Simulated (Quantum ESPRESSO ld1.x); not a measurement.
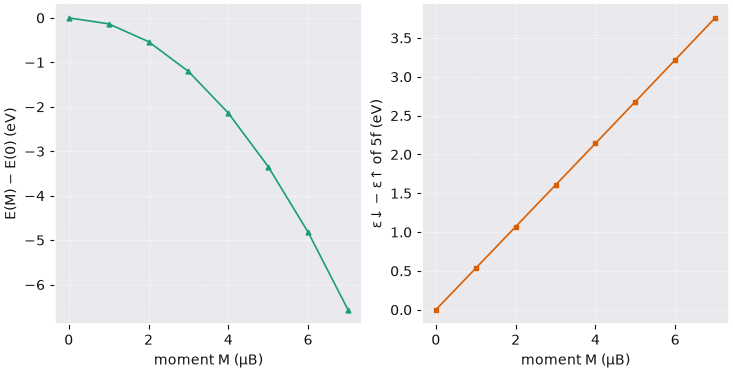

For Cm⁺ in [Rn] 5f7 7s2, the spin moment of the 5f shell is fixed at a series of values. The calculation used Quantum ESPRESSO ld1.x 7.5 at this level: scalar-relativistic Kohn-Sham, LDA (Slater exchange, VWN5 correlation), spin-polarised, spherical densities, point nucleus. The plot shows the energy and the exchange splitting.

What is the spin-polarisation energy, and which exchange integral follows?

The energy falls with the moment, to −6.57 eV at M = 7 μB, the largest moment run, in line with Hund's first rule (at fractional spins the functional's fractional-spin error adds to the fall). A fit E = −I M²/4 gives an exchange integral I of about 0.54 eV, and the exchange splitting grows nearly in proportion to M, to 3.76 eV (0.54 eV per μB).

Run times: 8 timed runs behind this took 1.1 s of wall time each, on one thread (processor not recorded).
